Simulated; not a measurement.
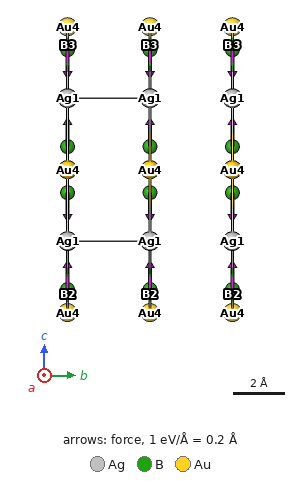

Starting geometry of crystalline AgB$_{2}$Au (a generated structure, set up in Pmmm) (coarse preliminary run) with the computed forces as purple arrows. A ball-and-stick model of the cell of the calculation, repeated 1 × 2 × 1 with one cell outlined, seen along the a axis.

Computed with an electronic-structure code, DFT PBE, scalar-relativistic, plane waves, PAW. Settings: plane-wave cutoff 420 eV; k-point mesh 6 × 6 × 4; occupations gaussian; smearing width 0.1 eV; no spin polarisation; cell and atoms relaxed; force threshold 0.04 eV/Å; at most 70 steps.

> What follows when this structure is relaxed?

It isn't relaxed: the largest force vector, on B atoms, is 5.98 eV/Å. The atoms end up moving mostly along the starting forces (cosine between the two patterns 1.00). The largest moves relative to the cell, 0.038 Å, are those of B2 and B3. B2 goes along +c. Au and Ag stay in place. The volume changes by +34.9 %, with a 3.165 → 3.787 Å (+19.7 %), b 3.273 → 3.997 Å (+22.1 %), c 5.674 → 5.238 Å (−7.7 %). Some distances before and after: B2–Au4 1.827 → 2.089 Å, Ag1–Au4 2.837 → 2.619 Å, Ag1–B2 2.490 → 2.570 Å, B2–B3 1.829 → 1.763 Å. Among the angles between lasting bonds that change: B2–Ag1–B3 101.1° → 85.1°, B2–Ag1–B2 78.9° → 94.9°, Ag1–B3–Ag1 78.9° → 94.9°. The space group stays Pmmm (No. 47). After 13 accepted moves (16 points after the start) the energy has fallen by 936 meV per atom. The largest force component goes from 6 to 0.012 eV/Å. The pressure goes from 48.10 to 0.04 GPa. The line search rejected the trial step at point 14 of the run, counted from 0. At 2 points the geometry stayed and the basis and grid were re-selected for the new cell (energy shift of 16.5 meV per atom at most each time).

The PBE cell relaxation behind this (4 atoms in its input) took 85 s of wall time on one thread of Arm Neoverse V1, with a peak memory of 0.4 GiB. The command was `dft run input.yaml --threads 1 --pin off --max-ram 2560MiB --backend cpu --events-out ev --progress --plain --runs-dir out`. The host was shared with other jobs. The program was a development build.
